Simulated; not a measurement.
## Run report: CH5Cl2InO, molecular dynamics (part 1 of 3)

CH5Cl2InO, computed with RKS CAM-B3LYP/def2-SVP.

It belongs to a series of runs on one base structure; here: dynamics from the highest image of the converged band. Figures and captions count atoms from 1; the log counts them from 0 in places.

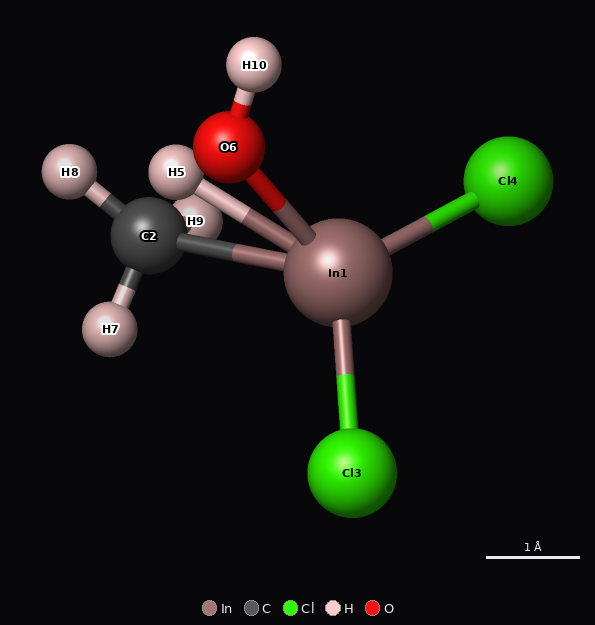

**Figure 1.** The input geometry (ball-and-stick view, seen at a tilt; atoms are numbered from 1 in the order of the input). Sticks mark near contacts.

### The input
```yaml
crystal:
  periodic: [false, false, false]
  atoms:
    - { symbol: In, position_ang: [-0.821424, -0.119186, -0.91265] }
    - { symbol: C, position_ang: [0.679122, -0.654212, 0.861701] }
    - { symbol: Cl, position_ang: [-0.295307, -1.208447, -2.902275] }
    - { symbol: Cl, position_ang: [-3.041705, 0.03073, -0.204156] }
    - { symbol: H, position_ang: [0.610572, 0.641887, 0.361318] }
    - { symbol: O, position_ang: [0.340282, 1.590448, -0.448951] }
    - { symbol: H, position_ang: [1.290117, -1.410926, 0.348093] }
    - { symbol: H, position_ang: [1.34736, -0.171395, 1.596845] }
    - { symbol: H, position_ang: [-0.097301, -1.14632, 1.46894] }
    - { symbol: H, position_ang: [-0.011714, 2.447421, -0.168865] }
basis:
  gaussian: { orbitals: def2-SVP }
hamiltonian:
  xc: cam_b3lyp
md:
  timestep: 0.5
  n_steps: 200
  ensemble: nve
  temperature: 300.0
  initial_velocities: maxwell_boltzmann
  seed: 4633
```

Run as:
```bash
dft run input.yaml --threads 4 --pin off --max-ram 5120MiB --backend cpu --events-out ev --progress --plain --runs-dir out
```

### Output
```
Engine: dft, aarch64-unknown-linux-gnu
Functional definition: CAM-B3LYP
  parameter alpha = 0.19
  parameter beta = 0.46
  parameter omega = 0.33/bohr
  parameter ac = 0.81
  exchange = (1 - alpha - beta)*b88_x + beta*b88_x_sr(omega) + alpha*exact_x + beta*exact_x_lr(omega)
  correlation = (1 - ac)*vwn5_c + ac*lyp_c
1282 factors; integrals over basis functions are off by at most 2.5e-4 eV
397 factors; integrals over basis functions are off by at most 8.3e-7 eV
mean field evaluation 1: about -33368.3624 eV, gradient 5.6e1 eV
mean field evaluation 2: about -33365.2471 eV, gradient 7.1e1 eV
mean field evaluation 4: about -33374.9452 eV, gradient 2.1e0 eV
mean field evaluation 8: about -33374.9779 eV, gradient 1.2e-1 eV
mean field evaluation 16: about -33374.9780 eV, gradient 3.8e-5 eV
mean field -33374.97796620 eV, -1226.5078178852 hartree, gradient 3.8e-5 eV, S^2 0.000000; 0 other end points of the search recorded, 0 dependent functions left out
the calculation of the forces begins
reference -33374.97810531 eV, -1226.5078229976 hartree; 37, 37 occupied and 78, 78 virtual orbitals, 1282 factors
md step     0: t =     0.00 fs  T =   300.0 K  F+E_penalty+E_count = -33374.97796620 eV  E_kin = 0.310224 eV  conserved = -33374.66774220 eV  (28 SCF iters)
these checks for a lower state are left out or cut short: starts, cluster_reference, orbital_swaps, neighbouring_geometries, increment
1282 factors; integrals over basis functions are off by at most 3.0e-4 eV
397 factors; integrals over basis functions are off by at most 8.3e-7 eV
mean field -33374.97375677 eV, -1226.5076631917 hartree, gradient 2.3e-5 eV, S^2 0.000000; 0 other end points of the search recorded, 0 dependent functions left out
the calculation of the forces begins
reference -33374.97389575 eV, -1226.5076682991 hartree; 37, 37 occupied and 78, 78 virtual orbitals, 1282 factors
md step     1: t =     0.50 fs  T =   296.0 K  F+E_penalty+E_count = -33374.97375677 eV  E_kin = 0.306085 eV  conserved = -33374.66767210 eV  (33 SCF iters)
[... from here on the SCF iterations and repeated set-up lines of each step are left out, up to the last step ...]
md step     2: t =     1.00 fs  T =   284.9 K  F+E_penalty+E_count = -33374.96211058 eV  E_kin = 0.294617 eV  conserved = -33374.66749393 eV  (33 SCF iters)
md step     3: t =     1.50 fs  T =   269.4 K  F+E_penalty+E_count = -33374.94581132 eV  E_kin = 0.278553 eV  conserved = -33374.66725867 eV  (33 SCF iters)
md step     4: t =     2.00 fs  T =   252.9 K  F+E_penalty+E_count = -33374.92857304 eV  E_kin = 0.261553 eV  conserved = -33374.66702009 eV  (33 SCF iters)
md step     5: t =     2.50 fs  T =   239.2 K  F+E_penalty+E_count = -33374.91418210 eV  E_kin = 0.247362 eV  conserved = -33374.66682054 eV  (33 SCF iters)
md step     6: t =     3.00 fs  T =   231.3 K  F+E_penalty+E_count = -33374.90582745 eV  E_kin = 0.239148 eV  conserved = -33374.66667956 eV  (33 SCF iters)
md step     7: t =     3.50 fs  T =   231.3 K  F+E_penalty+E_count = -33374.90578024 eV  E_kin = 0.239185 eV  conserved = -33374.66659544 eV  (33 SCF iters)
md step     8: t =     4.00 fs  T =   240.7 K  F+E_penalty+E_count = -33374.91541579 eV  E_kin = 0.248862 eV  conserved = -33374.66655337 eV  (33 SCF iters)
md step     9: t =     4.50 fs  T =   260.1 K  F+E_penalty+E_count = -33374.93545510 eV  E_kin = 0.268918 eV  conserved = -33374.66653730 eV  (33 SCF iters)
md step    10: t =     5.00 fs  T =   289.8 K  F+E_penalty+E_count = -33374.96624827 eV  E_kin = 0.299707 eV  conserved = -33374.66654167 eV  (33 SCF iters)
md step    11: t =     5.50 fs  T =   330.1 K  F+E_penalty+E_count = -33375.00790837 eV  E_kin = 0.341320 eV  conserved = -33374.66658878 eV  (32 SCF iters)
md step    12: t =     6.00 fs  T =   380.3 K  F+E_penalty+E_count = -33375.06004579 eV  E_kin = 0.393294 eV  conserved = -33374.66675147 eV  (32 SCF iters)
md step    13: t =     6.50 fs  T =   438.7 K  F+E_penalty+E_count = -33375.12077581 eV  E_kin = 0.453601 eV  conserved = -33374.66717526 eV  (32 SCF iters)
md step    14: t =     7.00 fs  T =   499.7 K  F+E_penalty+E_count = -33375.18474139 eV  E_kin = 0.516682 eV  conserved = -33374.66805902 eV  (31 SCF iters)
md step    15: t =     7.50 fs  T =   552.3 K  F+E_penalty+E_count = -33375.24059771 eV  E_kin = 0.571098 eV  conserved = -33374.66949964 eV  (32 SCF iters)
md step    16: t =     8.00 fs  T =   579.6 K  F+E_penalty+E_count = -33375.27041774 eV  E_kin = 0.599304 eV  conserved = -33374.67111374 eV  (32 SCF iters)
md step    17: t =     8.50 fs  T =   565.5 K  F+E_penalty+E_count = -33375.25641222 eV  E_kin = 0.584778 eV  conserved = -33374.67163373 eV  (29 SCF iters)
md step    18: t =     9.00 fs  T =   512.5 K  F+E_penalty+E_count = -33375.19948305 eV  E_kin = 0.530009 eV  conserved = -33374.66947425 eV  (32 SCF iters)
md step    19: t =     9.50 fs  T =   458.1 K  F+E_penalty+E_count = -33375.13896790 eV  E_kin = 0.473707 eV  conserved = -33374.66526100 eV  (31 SCF iters)
md step    20: t =    10.00 fs  T =   459.9 K  F+E_penalty+E_count = -33375.13883118 eV  E_kin = 0.475600 eV  conserved = -33374.66323141 eV  (31 SCF iters)
md step    21: t =    10.50 fs  T =   543.1 K  F+E_penalty+E_count = -33375.22785013 eV  E_kin = 0.561640 eV  conserved = -33374.66621059 eV  (32 SCF iters)
md step    22: t =    11.00 fs  T =   668.8 K  F+E_penalty+E_count = -33375.36257834 eV  E_kin = 0.691542 eV  conserved = -33374.67103656 eV  (31 SCF iters)
md step    23: t =    11.50 fs  T =   770.3 K  F+E_penalty+E_count = -33375.46994651 eV  E_kin = 0.796516 eV  conserved = -33374.67343003 eV  (31 SCF iters)
md step    24: t =    12.00 fs  T =   808.1 K  F+E_penalty+E_count = -33375.50840955 eV  E_kin = 0.835598 eV  conserved = -33374.67281146 eV  (31 SCF iters)
md step    25: t =    12.50 fs  T =   783.5 K  F+E_penalty+E_count = -33375.48098917 eV  E_kin = 0.810198 eV  conserved = -33374.67079137 eV  (31 SCF iters)
md step    26: t =    13.00 fs  T =   721.2 K  F+E_penalty+E_count = -33375.41449687 eV  E_kin = 0.745774 eV  conserved = -33374.66872265 eV  (32 SCF iters)
md step    27: t =    13.50 fs  T =   649.8 K  F+E_penalty+E_count = -33375.33912750 eV  E_kin = 0.671982 eV  conserved = -33374.66714534 eV  (33 SCF iters)
md step    28: t =    14.00 fs  T =   592.7 K  F+E_penalty+E_count = -33375.27906227 eV  E_kin = 0.612935 eV  conserved = -33374.66612719 eV  (33 SCF iters)
md step    29: t =    14.50 fs  T =   565.6 K  F+E_penalty+E_count = -33375.25042388 eV  E_kin = 0.584829 eV  conserved = -33374.66559461 eV  (33 SCF iters)
md step    30: t =    15.00 fs  T =   576.7 K  F+E_penalty+E_count = -33375.26181254 eV  E_kin = 0.596322 eV  conserved = -33374.66549097 eV  (33 SCF iters)
md step    31: t =    15.50 fs  T =   627.7 K  F+E_penalty+E_count = -33375.31490707 eV  E_kin = 0.649074 eV  conserved = -33374.66583260 eV  (33 SCF iters)
md step    32: t =    16.00 fs  T =   713.2 K  F+E_penalty+E_count = -33375.40417871 eV  E_kin = 0.737454 eV  conserved = -33374.66672452 eV  (33 SCF iters)
md step    33: t =    16.50 fs  T =   819.3 K  F+E_penalty+E_count = -33375.51550328 eV  E_kin = 0.847171 eV  conserved = -33374.66833199 eV  (33 SCF iters)
md step    34: t =    17.00 fs  T =   922.2 K  F+E_penalty+E_count = -33375.62429681 eV  E_kin = 0.953579 eV  conserved = -33374.67071747 eV  (32 SCF iters)
md step    35: t =    17.50 fs  T =   988.8 K  F+E_penalty+E_count = -33375.69592626 eV  E_kin = 1.022529 eV  conserved = -33374.67339748 eV  (32 SCF iters)
md step    36: t =    18.00 fs  T =   986.8 K  F+E_penalty+E_count = -33375.69507093 eV  E_kin = 1.020383 eV  conserved = -33374.67468793 eV  (29 SCF iters)
md step    37: t =    18.50 fs  T =   909.0 K  F+E_penalty+E_count = -33375.61206544 eV  E_kin = 0.940030 eV  conserved = -33374.67203540 eV  (31 SCF iters)
md step    38: t =    19.00 fs  T =   803.9 K  F+E_penalty+E_count = -33375.49680932 eV  E_kin = 0.831263 eV  conserved = -33374.66554672 eV  (31 SCF iters)
md step    39: t =    19.50 fs  T =   761.4 K  F+E_penalty+E_count = -33375.44880337 eV  E_kin = 0.787326 eV  conserved = -33374.66147698 eV  (32 SCF iters)
md step    40: t =    20.00 fs  T =   833.1 K  F+E_penalty+E_count = -33375.52656716 eV  E_kin = 0.861445 eV  conserved = -33374.66512265 eV  (32 SCF iters)
md step    41: t =    20.50 fs  T =   972.4 K  F+E_penalty+E_count = -33375.67745287 eV  E_kin = 1.005567 eV  conserved = -33374.67188551 eV  (31 SCF iters)
md step    42: t =    21.00 fs  T =  1086.7 K  F+E_penalty+E_count = -33375.79871911 eV  E_kin = 1.123696 eV  conserved = -33374.67502332 eV  (31 SCF iters)
md step    43: t =    21.50 fs  T =  1121.8 K  F+E_penalty+E_count = -33375.83389632 eV  E_kin = 1.159987 eV  conserved = -33374.67390944 eV  (31 SCF iters)
md step    44: t =    22.00 fs  T =  1082.2 K  F+E_penalty+E_count = -33375.79017166 eV  E_kin = 1.119056 eV  conserved = -33374.67111610 eV  (31 SCF iters)
md step    45: t =    22.50 fs  T =  1002.1 K  F+E_penalty+E_count = -33375.70478630 eV  E_kin = 1.036273 eV  conserved = -33374.66851330 eV  (32 SCF iters)
md step    46: t =    23.00 fs  T =   918.1 K  F+E_penalty+E_count = -33375.61606689 eV  E_kin = 0.949371 eV  conserved = -33374.66669626 eV  (33 SCF iters)
md step    47: t =    23.50 fs  T =   857.4 K  F+E_penalty+E_count = -33375.55221608 eV  E_kin = 0.886574 eV  conserved = -33374.66564232 eV  (33 SCF iters)
md step    48: t =    24.00 fs  T =   836.4 K  F+E_penalty+E_count = -33375.53012928 eV  E_kin = 0.864916 eV  conserved = -33374.66521286 eV  (33 SCF iters)
md step    49: t =    24.50 fs  T =   862.0 K  F+E_penalty+E_count = -33375.55676026 eV  E_kin = 0.891398 eV  conserved = -33374.66536210 eV  (33 SCF iters)
md step    50: t =    25.00 fs  T =   931.7 K  F+E_penalty+E_count = -33375.62959242 eV  E_kin = 0.963406 eV  conserved = -33374.66618606 eV  (33 SCF iters)
md step    51: t =    25.50 fs  T =  1032.3 K  F+E_penalty+E_count = -33375.73534095 eV  E_kin = 1.067462 eV  conserved = -33374.66787857 eV  (33 SCF iters)
md step    52: t =    26.00 fs  T =  1138.4 K  F+E_penalty+E_count = -33375.84770235 eV  E_kin = 1.177177 eV  conserved = -33374.67052573 eV  (32 SCF iters)
md step    53: t =    26.50 fs  T =  1212.7 K  F+E_penalty+E_count = -33375.92757400 eV  E_kin = 1.253987 eV  conserved = -33374.67358667 eV  (32 SCF iters)
md step    54: t =    27.00 fs  T =  1217.0 K  F+E_penalty+E_count = -33375.93358009 eV  E_kin = 1.258439 eV  conserved = -33374.67514124 eV  (32 SCF iters)
md step    55: t =    27.50 fs  T =  1140.9 K  F+E_penalty+E_count = -33375.85211237 eV  E_kin = 1.179813 eV  conserved = -33374.67229907 eV  (29 SCF iters)
md step    56: t =    28.00 fs  T =  1035.1 K  F+E_penalty+E_count = -33375.73565946 eV  E_kin = 1.070365 eV  conserved = -33374.66529429 eV  (31 SCF iters)
md step    57: t =    28.50 fs  T =   995.1 K  F+E_penalty+E_count = -33375.69026241 eV  E_kin = 1.029047 eV  conserved = -33374.66121578 eV  (32 SCF iters)
md step    58: t =    29.00 fs  T =  1072.2 K  F+E_penalty+E_count = -33375.77417403 eV  E_kin = 1.108732 eV  conserved = -33374.66544168 eV  (31 SCF iters)
md step    59: t =    29.50 fs  T =  1213.3 K  F+E_penalty+E_count = -33375.92708662 eV  E_kin = 1.254650 eV  conserved = -33374.67243630 eV  (31 SCF iters)
md step    60: t =    30.00 fs  T =  1322.6 K  F+E_penalty+E_count = -33376.04303789 eV  E_kin = 1.367713 eV  conserved = -33374.67532478 eV  (32 SCF iters)
md step    61: t =    30.50 fs  T =  1349.2 K  F+E_penalty+E_count = -33376.06915582 eV  E_kin = 1.395186 eV  conserved = -33374.67396954 eV  (31 SCF iters)
md step    62: t =    31.00 fs  T =  1301.2 K  F+E_penalty+E_count = -33376.01666039 eV  E_kin = 1.345557 eV  conserved = -33374.67110373 eV  (32 SCF iters)
md step    63: t =    31.50 fs  T =  1214.6 K  F+E_penalty+E_count = -33375.92447506 eV  E_kin = 1.255984 eV  conserved = -33374.66849090 eV  (31 SCF iters)
md step    64: t =    32.00 fs  T =  1126.4 K  F+E_penalty+E_count = -33375.83142918 eV  E_kin = 1.164774 eV  conserved = -33374.66665490 eV  (32 SCF iters)
md step    65: t =    32.50 fs  T =  1064.2 K  F+E_penalty+E_count = -33375.76610157 eV  E_kin = 1.100502 eV  conserved = -33374.66559984 eV  (33 SCF iters)
md step    66: t =    33.00 fs  T =  1044.5 K  F+E_penalty+E_count = -33375.74535565 eV  E_kin = 1.080109 eV  conserved = -33374.66524669 eV  (33 SCF iters)
md step    67: t =    33.50 fs  T =  1072.8 K  F+E_penalty+E_count = -33375.77489684 eV  E_kin = 1.109316 eV  conserved = -33374.66558040 eV  (33 SCF iters)
md step    68: t =    34.00 fs  T =  1143.7 K  F+E_penalty+E_count = -33375.84930945 eV  E_kin = 1.182627 eV  conserved = -33374.66668213 eV  (33 SCF iters)
md step    69: t =    34.50 fs  T =  1240.1 K  F+E_penalty+E_count = -33375.95102475 eV  E_kin = 1.282341 eV  conserved = -33374.66868413 eV  (32 SCF iters)
md step    70: t =    35.00 fs  T =  1332.2 K  F+E_penalty+E_count = -33376.04910463 eV  E_kin = 1.377556 eV  conserved = -33374.67154855 eV  (31 SCF iters)
md step    71: t =    35.50 fs  T =  1380.0 K  F+E_penalty+E_count = -33376.10151064 eV  E_kin = 1.426988 eV  conserved = -33374.67452304 eV  (32 SCF iters)
md step    72: t =    36.00 fs  T =  1347.5 K  F+E_penalty+E_count = -33376.06889384 eV  E_kin = 1.393418 eV  conserved = -33374.67547599 eV  (31 SCF iters)
md step    73: t =    36.50 fs  T =  1233.6 K  F+E_penalty+E_count = -33375.94736809 eV  E_kin = 1.275654 eV  conserved = -33374.67171382 eV  (32 SCF iters)
md step    74: t =    37.00 fs  T =  1101.2 K  F+E_penalty+E_count = -33375.80309243 eV  E_kin = 1.138693 eV  conserved = -33374.66439917 eV  (28 SCF iters)
md step    75: t =    37.50 fs  T =  1049.7 K  F+E_penalty+E_count = -33375.74659884 eV  E_kin = 1.085511 eV  conserved = -33374.66108736 eV  (27 SCF iters)
md step    76: t =    38.00 fs  T =  1121.5 K  F+E_penalty+E_count = -33375.82569276 eV  E_kin = 1.159743 eV  conserved = -33374.66595019 eV  (27 SCF iters)
md step    77: t =    38.50 fs  T =  1254.6 K  F+E_penalty+E_count = -33375.97004627 eV  E_kin = 1.297337 eV  conserved = -33374.67270910 eV  (31 SCF iters)
md step    78: t =    39.00 fs  T =  1353.5 K  F+E_penalty+E_count = -33376.07484637 eV  E_kin = 1.399657 eV  conserved = -33374.67518941 eV  (31 SCF iters)
md step    79: t =    39.50 fs  T =  1371.4 K  F+E_penalty+E_count = -33376.09189770 eV  E_kin = 1.418165 eV  conserved = -33374.67373257 eV  (31 SCF iters)
md step    80: t =    40.00 fs  T =  1317.8 K  F+E_penalty+E_count = -33376.03366269 eV  E_kin = 1.362682 eV  conserved = -33374.67098062 eV  (32 SCF iters)
md step    81: t =    40.50 fs  T =  1227.0 K  F+E_penalty+E_count = -33375.93736129 eV  E_kin = 1.268842 eV  conserved = -33374.66851956 eV  (32 SCF iters)
md step    82: t =    41.00 fs  T =  1134.1 K  F+E_penalty+E_count = -33375.83954632 eV  E_kin = 1.172777 eV  conserved = -33374.66676905 eV  (33 SCF iters)
md step    83: t =    41.50 fs  T =  1065.5 K  F+E_penalty+E_count = -33375.76748854 eV  E_kin = 1.101792 eV  conserved = -33374.66569614 eV  (27 SCF iters)
md step    84: t =    42.00 fs  T =  1037.6 K  F+E_penalty+E_count = -33375.73824701 eV  E_kin = 1.072988 eV  conserved = -33374.66525866 eV  (27 SCF iters)
md step    85: t =    42.50 fs  T =  1057.1 K  F+E_penalty+E_count = -33375.75864182 eV  E_kin = 1.093088 eV  conserved = -33374.66555380 eV  (27 SCF iters)
md step    86: t =    43.00 fs  T =  1118.7 K  F+E_penalty+E_count = -33375.82365298 eV  E_kin = 1.156857 eV  conserved = -33374.66679620 eV  (25 SCF iters)
md step    87: t =    43.50 fs  T =  1203.4 K  F+E_penalty+E_count = -33375.91353747 eV  E_kin = 1.244366 eV  conserved = -33374.66917179 eV  (31 SCF iters)
md step    88: t =    44.00 fs  T =  1276.2 K  F+E_penalty+E_count = -33375.99213512 eV  E_kin = 1.319663 eV  conserved = -33374.67247205 eV  (32 SCF iters)
md step    89: t =    44.50 fs  T =  1292.8 K  F+E_penalty+E_count = -33376.01221031 eV  E_kin = 1.336817 eV  conserved = -33374.67539330 eV  (31 SCF iters)
md step    90: t =    45.00 fs  T =  1220.9 K  F+E_penalty+E_count = -33375.93762848 eV  E_kin = 1.262546 eV  conserved = -33374.67508248 eV  (32 SCF iters)
md step    91: t =    45.50 fs  T =  1078.8 K  F+E_penalty+E_count = -33375.78498384 eV  E_kin = 1.115609 eV  conserved = -33374.66937456 eV  (32 SCF iters)
md step    92: t =    46.00 fs  T =   952.2 K  F+E_penalty+E_count = -33375.64701675 eV  E_kin = 0.984668 eV  conserved = -33374.66234921 eV  (25 SCF iters)
md step    93: t =    46.50 fs  T =   932.8 K  F+E_penalty+E_count = -33375.62700430 eV  E_kin = 0.964592 eV  conserved = -33374.66241265 eV  (25 SCF iters)
md step    94: t =    47.00 fs  T =  1020.7 K  F+E_penalty+E_count = -33375.72454538 eV  E_kin = 1.055438 eV  conserved = -33374.66910757 eV  (27 SCF iters)
md step    95: t =    47.50 fs  T =  1128.6 K  F+E_penalty+E_count = -33375.84123816 eV  E_kin = 1.167059 eV  conserved = -33374.67417897 eV  (31 SCF iters)
md step    96: t =    48.00 fs  T =  1178.8 K  F+E_penalty+E_count = -33375.89337302 eV  E_kin = 1.218969 eV  conserved = -33374.67440434 eV  (31 SCF iters)
md step    97: t =    48.50 fs  T =  1154.7 K  F+E_penalty+E_count = -33375.86609425 eV  E_kin = 1.194065 eV  conserved = -33374.67202895 eV  (31 SCF iters)
md step    98: t =    49.00 fs  T =  1081.8 K  F+E_penalty+E_count = -33375.78802386 eV  E_kin = 1.118618 eV  conserved = -33374.66940599 eV  (32 SCF iters)
md step    99: t =    49.50 fs  T =   995.1 K  F+E_penalty+E_count = -33375.69646138 eV  E_kin = 1.029054 eV  conserved = -33374.66740784 eV  (33 SCF iters)
md step   100: t =    50.00 fs  T =   924.2 K  F+E_penalty+E_count = -33375.62177435 eV  E_kin = 0.955657 eV  conserved = -33374.66611730 eV  (27 SCF iters)
md step   101: t =    50.50 fs  T =   888.5 K  F+E_penalty+E_count = -33375.58428378 eV  E_kin = 0.918822 eV  conserved = -33374.66546178 eV  (27 SCF iters)
md step   102: t =    51.00 fs  T =   898.4 K  F+E_penalty+E_count = -33375.59445504 eV  E_kin = 0.929020 eV  conserved = -33374.66543470 eV  (27 SCF iters)
md step   103: t =    51.50 fs  T =   954.0 K  F+E_penalty+E_count = -33375.65262524 eV  E_kin = 0.986489 eV  conserved = -33374.66613635 eV  (27 SCF iters)
```

The CAM-B3LYP/def2-SVP dynamics run behind this (10 atoms in its input) took 14 min on 4 threads of Arm Neoverse N1, with a peak memory of 0.37 GiB. The host was shared, and the program was a development build.
